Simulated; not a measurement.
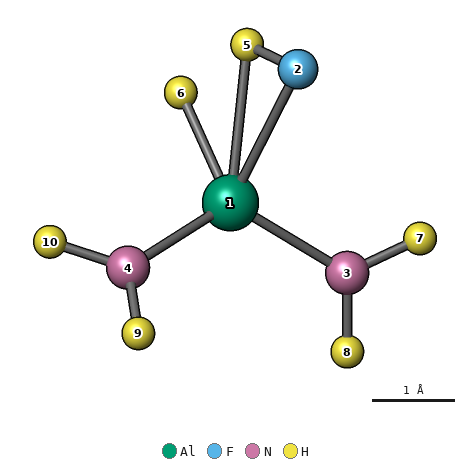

*The starting structure (ball-and-stick view, seen at a tilt; atoms are numbered from 1 in the order of the input). Sticks mark near contacts.*

Bond lengths as drawn: Al–F 2.03 Å, Al–H 1.67 to 1.96 Å, Al–N 1.77 to 1.78 Å, F–H 1.00 Å and H–N 1.01 Å.

**Run report: AlN2H6F, molecular dynamics (part 1 of 5)**

System: AlN2H6F.
Method: RKS PBE0-D4/def2-SVP.

It belongs to a series of runs on one base structure; here: dynamics from the highest image of the converged band. Figures and captions count atoms from 1; the log counts them from 0 in places.

Log
```
Engine: dft, x86_64-unknown-linux-gnu
Functional definition: PBE0
  parameter a = 0.25
  parameter kappa = 0.804
  parameter beta = 0.06672455060314922
  exchange = (1 - a)*pbe_x(kappa = kappa, mu = beta*pi^2/3) + a*exact_x
  correlation = pbe_c(beta = beta)
953 factors; integrals over basis functions are off by at most 4.1e-4 eV
mean field evaluation 1: about -12366.2603 eV, gradient 7.6e1 eV
mean field evaluation 2: about -12352.1553 eV, gradient 1.1e2 eV
mean field evaluation 4: about -12377.6890 eV, gradient 3.7e0 eV
mean field evaluation 8: about -12377.7278 eV, gradient 2.2e-2 eV
mean field -12377.72780631 eV, -454.8731069565 hartree, gradient 9.8e-6 eV, S^2 0.000000; 0 other end points of the search recorded, 0 dependent functions left out
the calculation of the forces begins
reference -12377.72783641 eV, -454.8731080626 hartree; 21, 21 occupied and 69, 69 virtual orbitals, 953 factors
md step     0: t =     0.00 fs  T =   300.0 K  F+E_penalty+E_count = -12377.85376270 eV  E_kin = 0.310224 eV  conserved = -12377.54353870 eV  (25 SCF iters)
these checks for a lower state are left out or cut short: starts, cluster_reference, orbital_swaps, neighbouring_geometries, increment
953 factors; integrals over basis functions are off by at most 4.2e-4 eV
mean field evaluation 16: about -12377.6955 eV, gradient 1.2e0 eV
mean field -12377.71709115 eV, -454.8727131819 hartree, gradient 8.0e-5 eV, S^2 0.000000; 0 other end points of the search recorded, 0 dependent functions left out
the calculation of the forces begins
reference -12377.71712129 eV, -454.8727142894 hartree; 21, 21 occupied and 69, 69 virtual orbitals, 953 factors
md step     1: t =     0.50 fs  T =   289.8 K  F+E_penalty+E_count = -12377.84296985 eV  E_kin = 0.299687 eV  conserved = -12377.54328328 eV  (24 SCF iters)
[... from here on the SCF iterations and repeated set-up lines of each step are left out, up to the last step ...]
md step     2: t =     1.00 fs  T =   264.6 K  F+E_penalty+E_count = -12377.81621151 eV  E_kin = 0.273585 eV  conserved = -12377.54262648 eV  (25 SCF iters)
md step     3: t =     1.50 fs  T =   233.9 K  F+E_penalty+E_count = -12377.78371811 eV  E_kin = 0.241860 eV  conserved = -12377.54185833 eV  (24 SCF iters)
md step     4: t =     2.00 fs  T =   208.9 K  F+E_penalty+E_count = -12377.75740319 eV  E_kin = 0.216065 eV  conserved = -12377.54133835 eV  (26 SCF iters)
md step     5: t =     2.50 fs  T =   197.3 K  F+E_penalty+E_count = -12377.74532795 eV  E_kin = 0.204025 eV  conserved = -12377.54130312 eV  (26 SCF iters)
md step     6: t =     3.00 fs  T =   199.6 K  F+E_penalty+E_count = -12377.74808453 eV  E_kin = 0.206359 eV  conserved = -12377.54172578 eV  (25 SCF iters)
md step     7: t =     3.50 fs  T =   209.7 K  F+E_penalty+E_count = -12377.75915594 eV  E_kin = 0.216800 eV  conserved = -12377.54235633 eV  (26 SCF iters)
md step     8: t =     4.00 fs  T =   218.4 K  F+E_penalty+E_count = -12377.76870112 eV  E_kin = 0.225810 eV  conserved = -12377.54289118 eV  (25 SCF iters)
md step     9: t =     4.50 fs  T =   217.7 K  F+E_penalty+E_count = -12377.76828502 eV  E_kin = 0.225170 eV  conserved = -12377.54311533 eV  (24 SCF iters)
md step    10: t =     5.00 fs  T =   204.4 K  F+E_penalty+E_count = -12377.75434426 eV  E_kin = 0.211395 eV  conserved = -12377.54294881 eV  (25 SCF iters)
md step    11: t =     5.50 fs  T =   180.9 K  F+E_penalty+E_count = -12377.72950836 eV  E_kin = 0.187059 eV  conserved = -12377.54244910 eV  (25 SCF iters)
md step    12: t =     6.00 fs  T =   154.6 K  F+E_penalty+E_count = -12377.70164872 eV  E_kin = 0.159839 eV  conserved = -12377.54181001 eV  (26 SCF iters)
md step    13: t =     6.50 fs  T =   134.8 K  F+E_penalty+E_count = -12377.68075201 eV  E_kin = 0.139431 eV  conserved = -12377.54132061 eV  (26 SCF iters)
md step    14: t =     7.00 fs  T =   128.8 K  F+E_penalty+E_count = -12377.67440202 eV  E_kin = 0.133165 eV  conserved = -12377.54123696 eV  (23 SCF iters)
md step    15: t =     7.50 fs  T =   137.6 K  F+E_penalty+E_count = -12377.68387481 eV  E_kin = 0.142252 eV  conserved = -12377.54162239 eV  (25 SCF iters)
md step    16: t =     8.00 fs  T =   155.6 K  F+E_penalty+E_count = -12377.70321409 eV  E_kin = 0.160925 eV  conserved = -12377.54228925 eV  (26 SCF iters)
md step    17: t =     8.50 fs  T =   173.3 K  F+E_penalty+E_count = -12377.72210881 eV  E_kin = 0.179203 eV  conserved = -12377.54290610 eV  (26 SCF iters)
md step    18: t =     9.00 fs  T =   181.6 K  F+E_penalty+E_count = -12377.73098626 eV  E_kin = 0.187807 eV  conserved = -12377.54317933 eV  (25 SCF iters)
md step    19: t =     9.50 fs  T =   176.6 K  F+E_penalty+E_count = -12377.72557783 eV  E_kin = 0.182591 eV  conserved = -12377.54298660 eV  (26 SCF iters)
md step    20: t =    10.00 fs  T =   160.9 K  F+E_penalty+E_count = -12377.70884720 eV  E_kin = 0.166425 eV  conserved = -12377.54242193 eV  (24 SCF iters)
md step    21: t =    10.50 fs  T =   142.9 K  F+E_penalty+E_count = -12377.68951734 eV  E_kin = 0.147755 eV  conserved = -12377.54176188 eV  (25 SCF iters)
md step    22: t =    11.00 fs  T =   131.9 K  F+E_penalty+E_count = -12377.67776899 eV  E_kin = 0.136426 eV  conserved = -12377.54134273 eV  (25 SCF iters)
md step    23: t =    11.50 fs  T =   134.1 K  F+E_penalty+E_count = -12377.68007416 eV  E_kin = 0.138699 eV  conserved = -12377.54137499 eV  (25 SCF iters)
md step    24: t =    12.00 fs  T =   149.1 K  F+E_penalty+E_count = -12377.69596611 eV  E_kin = 0.154146 eV  conserved = -12377.54182024 eV  (24 SCF iters)
md step    25: t =    12.50 fs  T =   170.3 K  F+E_penalty+E_count = -12377.71856215 eV  E_kin = 0.176123 eV  conserved = -12377.54243947 eV  (26 SCF iters)
md step    26: t =    13.00 fs  T =   188.8 K  F+E_penalty+E_count = -12377.73817115 eV  E_kin = 0.195216 eV  conserved = -12377.54295510 eV  (25 SCF iters)
md step    27: t =    13.50 fs  T =   196.7 K  F+E_penalty+E_count = -12377.74662733 eV  E_kin = 0.203451 eV  conserved = -12377.54317589 eV  (24 SCF iters)
md step    28: t =    14.00 fs  T =   190.9 K  F+E_penalty+E_count = -12377.74039514 eV  E_kin = 0.197365 eV  conserved = -12377.54302975 eV  (24 SCF iters)
md step    29: t =    14.50 fs  T =   173.3 K  F+E_penalty+E_count = -12377.72178607 eV  E_kin = 0.179228 eV  conserved = -12377.54255781 eV  (24 SCF iters)
md step    30: t =    15.00 fs  T =   151.2 K  F+E_penalty+E_count = -12377.69826973 eV  E_kin = 0.156350 eV  conserved = -12377.54191944 eV  (26 SCF iters)
md step    31: t =    15.50 fs  T =   133.9 K  F+E_penalty+E_count = -12377.67986732 eV  E_kin = 0.138492 eV  conserved = -12377.54137542 eV  (22 SCF iters)
md step    32: t =    16.00 fs  T =   129.4 K  F+E_penalty+E_count = -12377.67503407 eV  E_kin = 0.133843 eV  conserved = -12377.54119116 eV  (22 SCF iters)
md step    33: t =    16.50 fs  T =   140.3 K  F+E_penalty+E_count = -12377.68659295 eV  E_kin = 0.145111 eV  conserved = -12377.54148175 eV  (22 SCF iters, 3 dispersion substeps)
md step    34: t =    17.00 fs  T =   162.4 K  F+E_penalty+E_count = -12377.71003295 eV  E_kin = 0.167914 eV  conserved = -12377.54211906 eV  (25 SCF iters, 3 dispersion substeps)
md step    35: t =    17.50 fs  T =   186.3 K  F+E_penalty+E_count = -12377.73549389 eV  E_kin = 0.192696 eV  conserved = -12377.54279740 eV  (26 SCF iters, 3 dispersion substeps)
md step    36: t =    18.00 fs  T =   202.4 K  F+E_penalty+E_count = -12377.75246868 eV  E_kin = 0.209268 eV  conserved = -12377.54320082 eV  (24 SCF iters, 3 dispersion substeps)
md step    37: t =    18.50 fs  T =   204.6 K  F+E_penalty+E_count = -12377.75470131 eV  E_kin = 0.211548 eV  conserved = -12377.54315295 eV  (24 SCF iters, 3 dispersion substeps)
md step    38: t =    19.00 fs  T =   193.7 K  F+E_penalty+E_count = -12377.74294114 eV  E_kin = 0.200253 eV  conserved = -12377.54268840 eV  (26 SCF iters, 3 dispersion substeps)
md step    39: t =    19.50 fs  T =   176.3 K  F+E_penalty+E_count = -12377.72438888 eV  E_kin = 0.182346 eV  conserved = -12377.54204338 eV  (25 SCF iters, 3 dispersion substeps)
md step    40: t =    20.00 fs  T =   161.9 K  F+E_penalty+E_count = -12377.70901411 eV  E_kin = 0.167461 eV  conserved = -12377.54155279 eV  (25 SCF iters, 3 dispersion substeps)
md step    41: t =    20.50 fs  T =   157.6 K  F+E_penalty+E_count = -12377.70440907 eV  E_kin = 0.162942 eV  conserved = -12377.54146672 eV  (26 SCF iters, 3 dispersion substeps)
md step    42: t =    21.00 fs  T =   164.6 K  F+E_penalty+E_count = -12377.71196870 eV  E_kin = 0.170168 eV  conserved = -12377.54180035 eV  (25 SCF iters, 3 dispersion substeps)
md step    43: t =    21.50 fs  T =   178.2 K  F+E_penalty+E_count = -12377.72660271 eV  E_kin = 0.184253 eV  conserved = -12377.54234940 eV  (25 SCF iters, 3 dispersion substeps)
md step    44: t =    22.00 fs  T =   190.5 K  F+E_penalty+E_count = -12377.73979070 eV  E_kin = 0.196948 eV  conserved = -12377.54284308 eV  (24 SCF iters, 3 dispersion substeps)
md step    45: t =    22.50 fs  T =   194.1 K  F+E_penalty+E_count = -12377.74376740 eV  E_kin = 0.200683 eV  conserved = -12377.54308448 eV  (24 SCF iters, 3 dispersion substeps)
md step    46: t =    23.00 fs  T =   185.4 K  F+E_penalty+E_count = -12377.73469543 eV  E_kin = 0.191701 eV  conserved = -12377.54299422 eV  (24 SCF iters, 3 dispersion substeps)
md step    47: t =    23.50 fs  T =   165.8 K  F+E_penalty+E_count = -12377.71400844 eV  E_kin = 0.171408 eV  conserved = -12377.54260061 eV  (26 SCF iters, 3 dispersion substeps)
md step    48: t =    24.00 fs  T =   141.1 K  F+E_penalty+E_count = -12377.68795466 eV  E_kin = 0.145919 eV  conserved = -12377.54203560 eV  (26 SCF iters, 3 dispersion substeps)
md step    49: t =    24.50 fs  T =   119.8 K  F+E_penalty+E_count = -12377.66542962 eV  E_kin = 0.123904 eV  conserved = -12377.54152516 eV  (25 SCF iters, 3 dispersion substeps)
md step    50: t =    25.00 fs  T =   109.3 K  F+E_penalty+E_count = -12377.65438253 eV  E_kin = 0.113065 eV  conserved = -12377.54131785 eV  (23 SCF iters, 3 dispersion substeps)
md step    51: t =    25.50 fs  T =   112.6 K  F+E_penalty+E_count = -12377.65798962 eV  E_kin = 0.116441 eV  conserved = -12377.54154850 eV  (26 SCF iters, 3 dispersion substeps)
md step    52: t =    26.00 fs  T =   126.2 K  F+E_penalty+E_count = -12377.67265152 eV  E_kin = 0.130520 eV  conserved = -12377.54213134 eV  (25 SCF iters, 3 dispersion substeps)
md step    53: t =    26.50 fs  T =   141.7 K  F+E_penalty+E_count = -12377.68935870 eV  E_kin = 0.146572 eV  conserved = -12377.54278641 eV  (25 SCF iters, 3 dispersion substeps)
md step    54: t =    27.00 fs  T =   149.7 K  F+E_penalty+E_count = -12377.69800672 eV  E_kin = 0.154819 eV  conserved = -12377.54318743 eV  (25 SCF iters, 3 dispersion substeps)
md step    55: t =    27.50 fs  T =   144.4 K  F+E_penalty+E_count = -12377.69243242 eV  E_kin = 0.149305 eV  conserved = -12377.54312724 eV  (25 SCF iters, 3 dispersion substeps)
md step    56: t =    28.00 fs  T =   126.7 K  F+E_penalty+E_count = -12377.67361374 eV  E_kin = 0.130994 eV  conserved = -12377.54261987 eV  (24 SCF iters, 3 dispersion substeps)
md step    57: t =    28.50 fs  T =   104.0 K  F+E_penalty+E_count = -12377.64941968 eV  E_kin = 0.107511 eV  conserved = -12377.54190852 eV  (25 SCF iters, 3 dispersion substeps)
md step    58: t =    29.00 fs  T =    86.5 K  F+E_penalty+E_count = -12377.63082933 eV  E_kin = 0.089474 eV  conserved = -12377.54135486 eV  (26 SCF iters, 3 dispersion substeps)
md step    59: t =    29.50 fs  T =    82.4 K  F+E_penalty+E_count = -12377.62639121 eV  E_kin = 0.085159 eV  conserved = -12377.54123261 eV  (23 SCF iters, 3 dispersion substeps)
md step    60: t =    30.00 fs  T =    93.3 K  F+E_penalty+E_count = -12377.63804413 eV  E_kin = 0.096482 eV  conserved = -12377.54156204 eV  (23 SCF iters, 3 dispersion substeps)
md step    61: t =    30.50 fs  T =   114.7 K  F+E_penalty+E_count = -12377.66073481 eV  E_kin = 0.118604 eV  conserved = -12377.54213092 eV  (26 SCF iters, 3 dispersion substeps)
md step    62: t =    31.00 fs  T =   138.2 K  F+E_penalty+E_count = -12377.68557306 eV  E_kin = 0.142910 eV  conserved = -12377.54266345 eV  (25 SCF iters, 3 dispersion substeps)
md step    63: t =    31.50 fs  T =   155.8 K  F+E_penalty+E_count = -12377.70408842 eV  E_kin = 0.161121 eV  conserved = -12377.54296786 eV  (25 SCF iters, 3 dispersion substeps)
md step    64: t =    32.00 fs  T =   162.8 K  F+E_penalty+E_count = -12377.71133985 eV  E_kin = 0.168368 eV  conserved = -12377.54297230 eV  (24 SCF iters, 3 dispersion substeps)
md step    65: t =    32.50 fs  T =   159.0 K  F+E_penalty+E_count = -12377.70716769 eV  E_kin = 0.164467 eV  conserved = -12377.54270043 eV  (25 SCF iters, 3 dispersion substeps)
md step    66: t =    33.00 fs  T =   148.5 K  F+E_penalty+E_count = -12377.69583928 eV  E_kin = 0.153584 eV  conserved = -12377.54225531 eV  (24 SCF iters, 3 dispersion substeps)
md step    67: t =    33.50 fs  T =   137.8 K  F+E_penalty+E_count = -12377.68434864 eV  E_kin = 0.142535 eV  conserved = -12377.54181373 eV  (24 SCF iters, 3 dispersion substeps)
md step    68: t =    34.00 fs  T =   133.4 K  F+E_penalty+E_count = -12377.67957083 eV  E_kin = 0.137987 eV  conserved = -12377.54158361 eV  (24 SCF iters, 3 dispersion substeps)
md step    69: t =    34.50 fs  T =   138.6 K  F+E_penalty+E_count = -12377.68503476 eV  E_kin = 0.143333 eV  conserved = -12377.54170169 eV  (25 SCF iters, 3 dispersion substeps)
md step    70: t =    35.00 fs  T =   151.6 K  F+E_penalty+E_count = -12377.69887649 eV  E_kin = 0.156743 eV  conserved = -12377.54213299 eV  (24 SCF iters, 3 dispersion substeps)
md step    71: t =    35.50 fs  T =   166.1 K  F+E_penalty+E_count = -12377.71443537 eV  E_kin = 0.171770 eV  conserved = -12377.54266531 eV  (24 SCF iters, 3 dispersion substeps)
md step    72: t =    36.00 fs  T =   174.6 K  F+E_penalty+E_count = -12377.72353010 eV  E_kin = 0.180511 eV  conserved = -12377.54301892 eV  (25 SCF iters, 3 dispersion substeps)
md step    73: t =    36.50 fs  T =   171.9 K  F+E_penalty+E_count = -12377.72075822 eV  E_kin = 0.177763 eV  conserved = -12377.54299481 eV  (24 SCF iters, 3 dispersion substeps)
md step    74: t =    37.00 fs  T =   158.6 K  F+E_penalty+E_count = -12377.70655150 eV  E_kin = 0.163973 eV  conserved = -12377.54257893 eV  (25 SCF iters, 3 dispersion substeps)
md step    75: t =    37.50 fs  T =   140.6 K  F+E_penalty+E_count = -12377.68735848 eV  E_kin = 0.145395 eV  conserved = -12377.54196334 eV  (24 SCF iters, 3 dispersion substeps)
md step    76: t =    38.00 fs  T =   126.9 K  F+E_penalty+E_count = -12377.67265874 eV  E_kin = 0.131199 eV  conserved = -12377.54145975 eV  (26 SCF iters, 3 dispersion substeps)
md step    77: t =    38.50 fs  T =   124.6 K  F+E_penalty+E_count = -12377.67019026 eV  E_kin = 0.128868 eV  conserved = -12377.54132241 eV  (25 SCF iters, 3 dispersion substeps)
md step    78: t =    39.00 fs  T =   135.9 K  F+E_penalty+E_count = -12377.68207646 eV  E_kin = 0.140485 eV  conserved = -12377.54159173 eV  (25 SCF iters, 3 dispersion substeps)
md step    79: t =    39.50 fs  T =   156.7 K  F+E_penalty+E_count = -12377.70415810 eV  E_kin = 0.162066 eV  conserved = -12377.54209244 eV  (24 SCF iters, 3 dispersion substeps)
md step    80: t =    40.00 fs  T =   179.9 K  F+E_penalty+E_count = -12377.72859236 eV  E_kin = 0.186018 eV  conserved = -12377.54257436 eV  (24 SCF iters, 3 dispersion substeps)
md step    81: t =    40.50 fs  T =   198.1 K  F+E_penalty+E_count = -12377.74769811 eV  E_kin = 0.204845 eV  conserved = -12377.54285273 eV  (24 SCF iters, 3 dispersion substeps)
md step    82: t =    41.00 fs  T =   207.0 K  F+E_penalty+E_count = -12377.75692643 eV  E_kin = 0.214072 eV  conserved = -12377.54285434 eV  (27 SCF iters, 3 dispersion substeps)
md step    83: t =    41.50 fs  T =   206.5 K  F+E_penalty+E_count = -12377.75612683 eV  E_kin = 0.213528 eV  conserved = -12377.54259871 eV  (25 SCF iters, 3 dispersion substeps)
md step    84: t =    42.00 fs  T =   200.3 K  F+E_penalty+E_count = -12377.74927718 eV  E_kin = 0.207099 eV  conserved = -12377.54217788 eV  (28 SCF iters, 3 dispersion substeps)
md step    85: t =    42.50 fs  T =   194.6 K  F+E_penalty+E_count = -12377.74297982 eV  E_kin = 0.201231 eV  conserved = -12377.54174871 eV  (27 SCF iters, 3 dispersion substeps)
md step    86: t =    43.00 fs  T =   195.8 K  F+E_penalty+E_count = -12377.74393444 eV  E_kin = 0.202434 eV  conserved = -12377.54150025 eV  (28 SCF iters, 3 dispersion substeps)
md step    87: t =    43.50 fs  T =   207.3 K  F+E_penalty+E_count = -12377.75597540 eV  E_kin = 0.214401 eV  conserved = -12377.54157486 eV  (29 SCF iters, 3 dispersion substeps)
md step    88: t =    44.00 fs  T =   228.2 K  F+E_penalty+E_count = -12377.77793685 eV  E_kin = 0.235966 eV  conserved = -12377.54197118 eV  (29 SCF iters, 3 dispersion substeps)
md step    89: t =    44.50 fs  T =   252.6 K  F+E_penalty+E_count = -12377.80374897 eV  E_kin = 0.261232 eV  conserved = -12377.54251738 eV  (29 SCF iters, 3 dispersion substeps)
md step    90: t =    45.00 fs  T =   272.9 K  F+E_penalty+E_count = -12377.82512940 eV  E_kin = 0.282183 eV  conserved = -12377.54294591 eV  (29 SCF iters, 3 dispersion substeps)
md step    91: t =    45.50 fs  T =   283.0 K  F+E_penalty+E_count = -12377.83570120 eV  E_kin = 0.292672 eV  conserved = -12377.54302876 eV  (29 SCF iters, 3 dispersion substeps)
md step    92: t =    46.00 fs  T =   282.2 K  F+E_penalty+E_count = -12377.83447435 eV  E_kin = 0.291777 eV  conserved = -12377.54269763 eV  (28 SCF iters, 3 dispersion substeps)
md step    93: t =    46.50 fs  T =   275.4 K  F+E_penalty+E_count = -12377.82683570 eV  E_kin = 0.284738 eV  conserved = -12377.54209745 eV  (28 SCF iters, 3 dispersion substeps)
md step    94: t =    47.00 fs  T =   271.5 K  F+E_penalty+E_count = -12377.82226315 eV  E_kin = 0.280735 eV  conserved = -12377.54152862 eV  (27 SCF iters, 3 dispersion substeps)
md step    95: t =    47.50 fs  T =   278.9 K  F+E_penalty+E_count = -12377.82971464 eV  E_kin = 0.288440 eV  conserved = -12377.54127489 eV  (28 SCF iters, 3 dispersion substeps)
md step    96: t =    48.00 fs  T =   301.6 K  F+E_penalty+E_count = -12377.85330212 eV  E_kin = 0.311877 eV  conserved = -12377.54142545 eV  (28 SCF iters, 3 dispersion substeps)
md step    97: t =    48.50 fs  T =   337.5 K  F+E_penalty+E_count = -12377.89087324 eV  E_kin = 0.349028 eV  conserved = -12377.54184513 eV  (28 SCF iters)
md step    98: t =    49.00 fs  T =   380.7 K  F+E_penalty+E_count = -12377.93597948 eV  E_kin = 0.393676 eV  conserved = -12377.54230316 eV  (27 SCF iters, 3 dispersion substeps)
md step    99: t =    49.50 fs  T =   424.3 K  F+E_penalty+E_count = -12377.98140114 eV  E_kin = 0.438784 eV  conserved = -12377.54261733 eV  (28 SCF iters, 3 dispersion substeps)
md step   100: t =    50.00 fs  T =   463.6 K  F+E_penalty+E_count = -12378.02207479 eV  E_kin = 0.479370 eV  conserved = -12377.54270484 eV  (28 SCF iters, 3 dispersion substeps)
md step   101: t =    50.50 fs  T =   497.0 K  F+E_penalty+E_count = -12378.05652141 eV  E_kin = 0.513957 eV  conserved = -12377.54256465 eV  (26 SCF iters, 3 dispersion substeps)
md step   102: t =    51.00 fs  T =   526.7 K  F+E_penalty+E_count = -12378.08691842 eV  E_kin = 0.544661 eV  conserved = -12377.54225695 eV  (28 SCF iters, 3 dispersion substeps)
md step   103: t =    51.50 fs  T =   557.2 K  F+E_penalty+E_count = -12378.11811281 eV  E_kin = 0.576214 eV  conserved = -12377.54189850 eV  (29 SCF iters, 3 dispersion substeps)
md step   104: t =    52.00 fs  T =   593.8 K  F+E_penalty+E_count = -12378.15571398 eV  E_kin = 0.614066 eV  conserved = -12377.54164829 eV  (29 SCF iters, 3 dispersion substeps)
md step   105: t =    52.50 fs  T =   640.1 K  F+E_penalty+E_count = -12378.20357834 eV  E_kin = 0.661925 eV  conserved = -12377.54165311 eV  (28 SCF iters, 3 dispersion substeps)
md step   106: t =    53.00 fs  T =   695.9 K  F+E_penalty+E_count = -12378.26157184 eV  E_kin = 0.719610 eV  conserved = -12377.54196216 eV  (27 SCF iters, 3 dispersion substeps)
md step   107: t =    53.50 fs  T =   756.6 K  F+E_penalty+E_count = -12378.32488960 eV  E_kin = 0.782417 eV  conserved = -12377.54247250 eV  (28 SCF iters, 3 dispersion substeps)
md step   108: t =    54.00 fs  T =   815.0 K  F+E_penalty+E_count = -12378.38570794 eV  E_kin = 0.842746 eV  conserved = -12377.54296206 eV  (28 SCF iters, 3 dispersion substeps)
md step   109: t =    54.50 fs  T =   864.0 K  F+E_penalty+E_count = -12378.43662347 eV  E_kin = 0.893422 eV  conserved = -12377.54320164 eV  (28 SCF iters, 3 dispersion substeps)
md step   110: t =    55.00 fs  T =   900.4 K  F+E_penalty+E_count = -12378.47417027 eV  E_kin = 0.931094 eV  conserved = -12377.54307612 eV  (28 SCF iters, 3 dispersion substeps)
md step   111: t =    55.50 fs  T =   926.3 K  F+E_penalty+E_count = -12378.50054303 eV  E_kin = 0.957889 eV  conserved = -12377.54265399 eV  (28 SCF iters, 3 dispersion substeps)
md step   112: t =    56.00 fs  T =   948.0 K  F+E_penalty+E_count = -12378.52249688 eV  E_kin = 0.980338 eV  conserved = -12377.54215872 eV  (28 SCF iters, 3 dispersion substeps)
```

Run time: the PBE0-D4/def2-SVP dynamics run behind this (10 atoms in its input) took 6.1 min on 2 threads of Intel Xeon 6975P-C (Granite Rapids), with a peak memory of 0.19 GiB. The command was `dft run input.yaml --threads 2 --pin off --max-ram 3072MiB --backend cpu --events-out ev --progress --plain --runs-dir out`. The host was shared, so the time is rough. The program was a development build.
